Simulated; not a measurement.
# ZnBr2 (model cell, started as rutile): from the cell to its phonons, part 2 of 3

Wanted: phonon frequencies of ZnBr2 (model cell, started as rutile) and what follows from them.

DFT PBEsol, scalar-relativistic, plane waves, PAW.

So far: The structure; Bringing the structure to rest. The relaxed cell has a = 6.377, c = 3.710 Å (conventional setting).

The structure was built from a prototype and need not be the compound's stable phase.

## Step 3: Relaxing to small forces for the phonons

Phonons need a cell at rest on their own settings, so the relaxation is repeated with tight tolerances on forces and stress on the k mesh and occupations of the first response run.

input.yaml

```yaml
crystal:
  lattice:
    - [6.3766217423, 0.0, 0.0]
    - [0.0, 6.3766217423, 0.0]
    - [0.0, 0.0, 3.7095876045]
  atoms:
    - { symbol: Zn, position: [0.0, 0.0, 0.0] }
    - { symbol: Zn, position: [0.5, 0.5, 0.5] }
    - { symbol: Br, position: [0.3104010542, 0.3104010542, 0.0] }
    - { symbol: Br, position: [0.6895989458, 0.6895989458, 0.0] }
    - { symbol: Br, position: [0.8104010542, 0.1895989458, 0.5] }
    - { symbol: Br, position: [0.1895989458, 0.8104010542, 0.5] }
kpoints:
  mp_grid: { grid: [4, 4, 6] }
hamiltonian:
  xc: pbesol
scf:
  occupations: { method: fixed }
output:
  forces: true
  stress: true
  eigenvalues: true
  write_density: true
  write_potential: true
  elf: true
  volumetric_format: npy
relax:
  adjacent_minimum: "off"
  f_tol: 0.001
  max_steps: 60
  cell: { stress_tol: 0.01 }
```

Launch:

```console
dft run input.yaml --threads 8 --pin off --max-ram 14336MiB --backend cpu --events-out ev --progress --plain --runs-dir out
```

Numbers of over 12 decimals in the logs are rounded to 6 here.

What it wrote:

```text
[...]
Crystal: 6 atoms, lattice volume = 150.837 Å³
Basis set: ecut = 420 eV, 2969 PW (Γ), exchange–correlation on 90×90×50 points (8 copies of the dense FFT grid, shifted against one another)
Bands: 32, of which v1, the nominal top of the filled ones, is band 26 counted from 1 (25 counted from 0)
Symmetry: 16 space group operations
[...]
k-points: 24 of 96
[...]
cell:  # Å, volume = 150.8913 Å³
    - [6.377817, 0.0, 0.0]
    - [0.0, 6.377817, 0.0]
    - [0.0, 0.0, 3.709541]
  atoms:
    - { symbol: Zn, position: [0, 0, 0.0] }
    - { symbol: Zn, position: [0.5, 0.5, 0.5] }
    - { symbol: Br, position: [0.310354, 0.310354, 0.0] }
    - { symbol: Br, position: [0.689646, 0.689646, 0.0] }
    - { symbol: Br, position: [0.810354, 0.189646, 0.5] }
    - { symbol: Br, position: [0.189646, 0.810354, 0.5] }
[key lines of the parts left out:]
SCF converged after 5 iterations
Free energy (F): -17512.160901 eV
Fermi energy:    3.815383 eV
P = ⅓ Tr σ = 0.0003 GPa (0.003 kbar)
```

Elapsed: 4.1 s, on 8 threads of Intel Xeon 6975P-C (Granite Rapids), shared host; peak memory 0.69 GiB; 24 s of CPU time.

Little changed from the start: no atom moved by 0.005 Å and no cell edge by 0.1 %.

This step gave:

```yaml
pressure: 3.34e-4 GPa
gap_on_the_k_mesh: 1.788 eV
volume_per_atom: 25.15 Å³
direct_gap_on_mesh: 1.788 eV
```

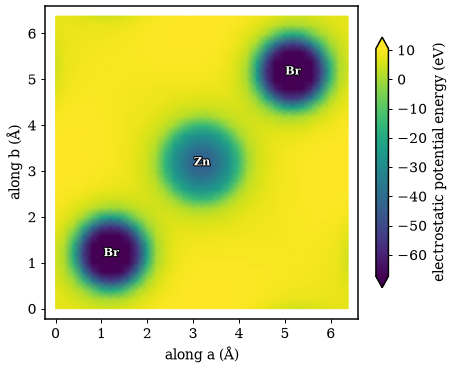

Electrostatic potential energy in the ab plane at fractional z = 0.000, with atoms of Zn and Br within 0.2 Å of it. With pseudopotentials it is smooth inside the atoms' cores, unlike the true potential. The map starts off the cell's origin, so that atoms lie inside it.

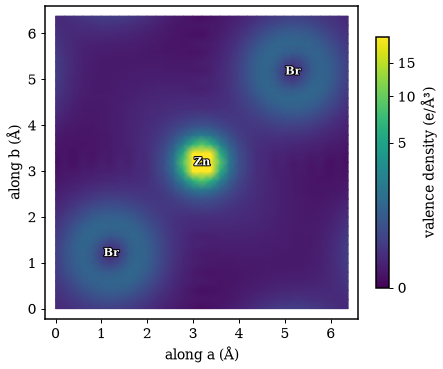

Valence density in the ab plane at fractional z = 0.000, with atoms of Zn and Br within 0.2 Å of it. It is the smooth field of the valence electrons, not physical close to the nuclei. The map starts off the cell's origin, so that atoms lie inside it. The colour scale is stretched toward low values.

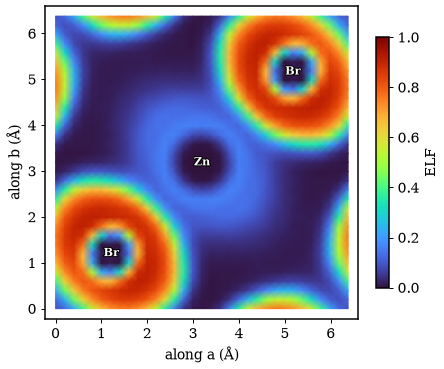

ELF in the ab plane at fractional z = 0.000, with atoms of Zn and Br within 0.2 Å of it. It is the smooth field of the valence electrons, not physical close to the nuclei. The map starts off the cell's origin, so that atoms lie inside it.

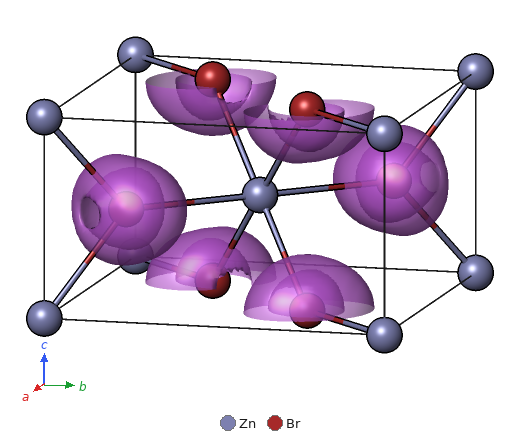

Surface of ELF = 0.83.

The largest force component left is 0.17 meV/Å and the pressure is 0.000 GPa, within the tolerances set. The cell now holds 25.15 Å³/atom.

## Step 4: The dispersion

The mesh has a single point along some directions, so zone-edge points there are not solved. Linear response on a 1×1×2 q mesh gives force constants as far as a supercell of that size would.

input.yaml

```yaml
crystal:
  lattice:
    - [6.3778174714, 0.0, 0.0]
    - [0.0, 6.3778174714, 0.0]
    - [0.0, 0.0, 3.7095408363]
  atoms:
    - { symbol: Zn, position: [0.0, 0.0, 0.0] }
    - { symbol: Zn, position: [0.5, 0.5, 0.5] }
    - { symbol: Br, position: [0.3103537835, 0.3103537835, 0.0] }
    - { symbol: Br, position: [0.6896462165, 0.6896462165, 0.0] }
    - { symbol: Br, position: [0.8103537835, 0.1896462165, 0.5] }
    - { symbol: Br, position: [0.1896462165, 0.8103537835, 0.5] }
kpoints:
  mp_grid: { grid: [4, 4, 6] }
hamiltonian:
  xc: pbesol
scf:
  occupations: { method: fixed }
output:
  eigenvalues: true
phonons:
  method: dfpt
  dielectric: true
  rigid_motions: translations
  raman: true
  qmesh: [1, 1, 2]
  temperatures: { t_max: 1000, t_step: 50 }
  qpath:
    path:
      - [[0.0, 0.0, 0.0], [0.0, 0.5, 0.0], [0.5, 0.5, 0.0], [0.0, 0.0, 0.0], [0.0, 0.0, 0.5], [0.0, 0.5, 0.5], [0.5, 0.5, 0.5], [0.0, 0.0, 0.5]]
      - [[0.0, 0.5, 0.0], [0.0, 0.5, 0.5]]
      - [[0.5, 0.5, 0.0], [0.5, 0.5, 0.5]]
    npoints: 10
```

What it wrote:

```text
Warning: phonons: the dynamical matrix that this run interpolates holds no multipole term above the dipole-dipole one, and a site of this crystal is no centre of inversion, so its interpolated transverse optical and acoustic branches and sound speeds can stay off near Gamma, and the density of states and the thermodynamics with them. What a run solves at a wave vector of phonons.qpoints, Gamma apart, where the deck admits one, is free of this, and under fd what a larger phonons.supercell samples
[...]
Crystal: 6 atoms, lattice volume = 150.891 Å³
Basis set: ecut = 420 eV, 2969 PW (Γ), exchange–correlation on 96×96×60 points (8 copies of the dense FFT grid, shifted against one another)
Bands: 32, of which v1, the nominal top of the filled ones, is band 26 counted from 1 (25 counted from 0)
Symmetry: 16 space group operations
k-points: 52 of 96 (irreducible under 1 space group operation, time reversal used)
[...]
SCF iter   1: F=—  HF=-17512.164432 eV  |F-HF|=—  |Δ(HF+E_count)|=         —  Δρ=3.34e-3  dr2=1.58e-2  ethr=1.77e-3  ⟨swp⟩=5.9  Hψ=7235  notcnv=0  defer=210
[...]
SCF iter   9: F=-17512.160901 eV  HF=-17512.160901 eV  |F-HF|=1.56e-10  |Δ(HF+E_count)|=   2.22e-9  Δρ=2.01e-7  dr2=9.11e-11  ethr=1.00e-12  ⟨swp⟩=14.3  Hψ=13952  notcnv=0
SCF 1 converged in 9 iterations: F = -17512.160901 eV  dr2 = 9.11e-11
[...]
DFPT response loops at Γ: preconditioner auto → Resta (q_TF=auto, 2.284 Å⁻¹)  ε∞=5.8 (no band partly filled); β = 1.00, the filter's whole step (`scf.mixing.beta` (0.50) is not read by the response loops at its default; to damp them type it under 1.00, their step now; it binds the ground state too); Broyden in place of MSR1
── the response to a field inside a basis, on 8×8×12 k-points: an SCF that follows is theirs, and a resumed run solves both again ──
Bands: 27, of which v1, the nominal top of the filled ones, is band 26 counted from 1 (25 counted from 0)
k-points: 60
[...]
Eigensolver: Dense (60 Hₖ)
SCF iter   1: F=—  HF=-17512.130995 eV  |F-HF|=—  |Δ(HF+E_count)|=         —  Δρ=2.05e-4  dr2=2.33e-5  ethr=1.00e-1
[...]
SCF iter   7: F=-17512.131013 eV  HF=-17512.131013 eV  |F-HF|=6.18e-11  |Δ(HF+E_count)|=  7.60e-10  Δρ=1.49e-7  dr2=7.77e-11  ethr=1.48e-12
SCF 1 converged in 7 iterations: F = -17512.131013 eV  dr2 = 7.77e-11
[...]
WARN: field response: ε∞ stands inside a basis, on 8×8×12 points; the force constants stand on the 4×4×6 k-mesh, whose period is 9.90 times the interband length at k = (0.0000, 0.0000, 0.0000), direct gap 1.788 eV, under 14: take them and everything formed from them as unconverged, and compare with a denser kpoints.mp_grid
NSCF: frozen V_eff on 24 k-points
[...]
DFPT response loops at q = (0, 0, -0.5) (fractional): preconditioner auto → Resta (q_TF=auto, 2.284 Å⁻¹)  ε∞=5.8 (no band partly filled); β = 1.00, the filter's whole step (`scf.mixing.beta` (0.50) is not read by the response loops at its default; to damp them type it under 1.00, their step now; it binds the ground state too); Broyden in place of MSR1
SCF converged after 9 iterations
Free energy (F): -17512.160901 eV
[...]
Internal energy: -17512.160901 eV  (E = F + TS)
E sigma→0 (E₀):  -17512.160901 eV
Fermi energy:    3.815383 eV
[...]
--- Band table (eV; the first three rows and the last of 52) ---
  k-point 0: bands = [... 22 lower, 3.4186, 3.4927, 3.4927, 3.8154, 5.6036, 8.3716, 9.3160, 9.3160, ... 2 higher]
  k-point 1: bands = [... 22 lower, 2.5143, 3.5096, 3.5096, 3.6692, 6.4725, 9.0988, 9.8419, 10.2961, ... 2 higher]
  k-point 2: bands = [... 22 lower, 1.8886, 3.2193, 3.2475, 3.2475, 6.8214, 8.5145, 10.6060, 10.9490, ... 2 higher]
  k-point 51: bands = [... 22 lower, 2.9616, 2.9616, 3.0016, 3.0016, 6.6885, 6.6885, 10.1404, 10.1404, ... 2 higher]
--- Phonons (Γ-DFPT): 4 representative perturbations + reference, on 52 of 96 k-points (Σ response iterations 15) ---
  k mesh reduced under 1 symmetry operation, with k and −k counted as one. Each operation leaves every solved perturbation unchanged. A smaller set is not considered because the run solves the response to a homogeneous field
  ASR residual: 3.614e-5 → 0.000e0 eV/Å²; symmetrization residual: 2.128e-5 eV/Å²
  ASR residual per site (eV/Å²): 3.61e-5 3.61e-5 2.41e-5 2.41e-5 2.41e-5 2.41e-5
  Γ frequencies (cm⁻¹): -46.08 -46.08 -3.44 0.00 0.00 0.00 59.96 76.82 85.60 85.60 87.97 87.97 150.18 164.04 170.11 187.30 194.95 194.95
  ε∞ (high-frequency dielectric tensor):
        4.936162     0.000000     0.000000
        0.000000     4.936162     0.000000
        0.000000     0.000000     5.176417
  softest optical mode at Γ: -46.08 cm⁻¹; the repairs (sum rule, projections) moved no ω² at Γ by more than (1.32 cm⁻¹)²
  Born effective charges Z* (e; rows j = field, columns β = displacement):
    site 0:
         2.60552    0.42114    0.00000
         0.42114    2.60552    0.00000
         0.00000    0.00000    2.89768
    site 1:
         2.60552   -0.42114    0.00000
        -0.42114    2.60552    0.00000
         0.00000    0.00000    2.89768
    site 2:
        -1.30276   -0.69790    0.00000
        -0.69790   -1.30276    0.00000
         0.00000    0.00000   -1.44884
    site 3:
        -1.30276   -0.69790    0.00000
        -0.69790   -1.30276    0.00000
         0.00000    0.00000   -1.44884
    site 4:
        -1.30276    0.69790    0.00000
         0.69790   -1.30276    0.00000
         0.00000    0.00000   -1.44884
    site 5:
        -1.30276    0.69790    0.00000
         0.69790   -1.30276    0.00000
         0.00000    0.00000   -1.44884
  Z* charge neutrality: 6.474e-3 e pre-enforcement
  solved inside a basis spanned on kpoints, on 8×8×12 k-points transformed towards the longest dipole: ε∞ is read to err by 2.6e-2, Z* by 3.3e-2 e (field_mesh: kpoints solves on kpoints); Z* is corrected for what the basis lacks
  Raman tensors (in the event stream and the table raman_tensors.tsv): an entry may err by 8.8e-3 Å², one of the second-order susceptibility by 1.0e-18 pm/V (basis, points and sum rule); their sum over the sites missed zero by 1.776e-15 Å² ahead of its enforcement
  optical modes at Γ without the LO–TO term, one row a degenerate level:
      ω (cm⁻¹)  modes    IR ((D/Å)²/amu)  static Raman (Å⁴/amu)  depolarisation
        -46.08      2            10.7218                 0.0000               —
         -3.44      1             0.0000                 0.2803           0.750
         59.96      1             0.0000                 0.0000               —
         76.82      1             0.0000                 0.0000               —
         85.60      2             0.2517                 0.0000               —
         87.97      2             0.0000                 4.3397           0.750
        150.18      1             0.0000               238.2765           0.012
        164.04      1             8.3502                 0.0000               —
        170.11      1             0.0000                 0.0000               —
        187.30      1             0.0000                 8.5310           0.750
        194.95      2             3.9044                 0.0000               —
  optical modes at Γ + LO–TO along q̂ = [1.0000, 0.0000, 0.0000]:
      ω (cm⁻¹)  modes    IR ((D/Å)²/amu)  static Raman (Å⁴/amu)  depolarisation
        -46.08      1             5.3609                 0.0000               —
         -3.44      1             0.0000                 0.2803           0.750
         59.96      1             0.0000                 0.0000               —
         76.82      1             0.0000                 0.0000               —
         81.78      1             0.3218                 0.0000               —
         85.60      1             0.1259                 0.0000               —
         87.97      2             0.0000                 4.3397           0.750
        107.34      1             3.1481                 0.0000               —
        150.18      1             0.0000               238.2765           0.012
        164.04      1             8.3502                 0.0000               —
        170.11      1             0.0000                 0.0000               —
        187.30      1             0.0000                 8.5310           0.750
        194.95      1             1.9522                 0.0000               —
        215.18      1             3.9690                 0.0000               —
  optical modes at Γ + LO–TO along q̂ = [0.0000, 1.0000, 0.0000]:
      ω (cm⁻¹)  modes    IR ((D/Å)²/amu)  static Raman (Å⁴/amu)  depolarisation
        -46.08      1             5.3609                 0.0000               —
         -3.44      1             0.0000                 0.2803           0.750
         59.96      1             0.0000                 0.0000               —
         76.82      1             0.0000                 0.0000               —
         81.78      1             0.3218                 0.0000               —
         85.60      1             0.1259                 0.0000               —
         87.97      2             0.0000                 4.3397           0.750
        107.34      1             3.1481                 0.0000               —
        150.18      1             0.0000               238.2765           0.012
        164.04      1             8.3502                 0.0000               —
        170.11      1             0.0000                 0.0000               —
        187.30      1             0.0000                 8.5310           0.750
        194.95      1             1.9522                 0.0000               —
        215.18      1             3.9690                 0.0000               —
  optical modes at Γ + LO–TO along q̂ = [0.0000, 0.0000, 1.0000]:
      ω (cm⁻¹)  modes    IR ((D/Å)²/amu)  static Raman (Å⁴/amu)  depolarisation
        -46.08      2            10.7218                 0.0000               —
         -3.44      1             0.0000                 0.2803           0.750
         59.96      1             0.0000                 0.0000               —
         76.82      1             0.0000                 0.0000               —
         85.60      2             0.2517                 0.0000               —
         87.97      2             0.0000                 4.3397           0.750
        150.18      1             0.0000               238.2765           0.012
        170.11      1             0.0000                 0.0000               —
        187.30      1             0.0000                 8.5310           0.750
        194.95      2             3.9044                 0.0000               —
        222.96      1             8.3502                 0.0000               —
--- Phonons (arbitrary-q DFPT): 2 irreducible q on the 1×1×2 mesh ---
  q = [0.0000, 0.0000, 0.0000] (star 1, of the zone-centre solve; hermiticity 8.77e-6, symmetrization 4.14e-6): -46.08 -46.08 -3.44 -0.00 -0.00 -0.00 59.96 76.82 85.60 85.60 87.97 87.97 150.18 164.04 170.11 187.30 194.95 194.95
  q = [0.0000, 0.0000, -0.5000] (star 1, 4 solved perturbations in 136 linear systems a pass and spin channel, the states on 40 of 96 k-point pairs; hermiticity 2.93e-7, symmetrization 1.08e-12): -51.01 -51.01 49.98 49.98 51.78 51.78 67.32 67.32 106.37 106.37 137.38 137.38 154.98 154.98 173.51 173.51 205.29 205.29
  sum rule: each row above includes the acoustic sum rule's correction from the zone centre's row sums; it moved no ω² by more than (0.39 cm⁻¹)²
  mesh force constants: q→R imaginary residual 0.00e0; ASR residual 3.614e-5 → 0.000e0 eV/Å²; symmetrization residual 4.441e-15 eV/Å²
  interpolated dispersion: 94 rows × 18 modes
  density of states and harmonic sums: on the 10×10×18 q-mesh, interpolated from the force constants of a 1×1×2 supercell (with the dipole–dipole term)
  largest difference from the sums on the solved wave vectors: F 6.83e-1 eV, S 9.12e-4 and C_V 2.29e-4 eV/K
  zero-point energy: 0.113567 eV/cell   skipped modes (ω ≤ 0): 285, of them read as no rigid motion or as one in doubt: 282 (1.337e0 modes/cell left out, lowest -52.48 cm⁻¹)   left out of the sums: 7.44e-2 of the cell's modes: C_V's classical limit lies that fraction below 3 k_B per atom; for a crystal, a wire or a layer, F and S can be off by more, and a phonons.interpolated_qmesh denser along its periods is the remedy for the sampling
```

Elapsed: 3.2 min, on 8 threads; peak memory 3.6 GiB.

This step gave:

| Item | Value |
| --- | --- |
| sum-rule residual before enforcement | 3.61e-5 eV/Å² |
| miss of the charge sum rule | 0.006474 e |
| estimated error of the dielectric tensor | 0.02650 |
| estimated error of the Born charges | 0.03295 e |
| point group | 4/mmm |
| highest optical mode at the zone centre (no LO-TO term) | 194.9 cm⁻¹ |
| lowest optical zone-centre mode | -46.08 cm⁻¹ |
| mean high-frequency dielectric constant | 5.016 |
| largest Born charge (third of the trace) | 2.703 e |
| top of the zone-centre spectrum with the field | 223.0 cm⁻¹ |
| lowest mode on the q mesh (acoustic modes at Γ apart) | -51.01 cm⁻¹ |
| highest frequency at a solved wavevector (no LO-TO term at Γ) | 205.3 cm⁻¹ |

[end of part 2 of 3]

[Logs are printed without paths, hosts, clocks, repeated set-up lines and the standing remarks that a program may print on its own settings, such as how far it seeks lower states.]

[Hosts, paths, dates, database ids (printed as entryN), source tags and the programs' standing remarks are cut or masked in the printed files.]
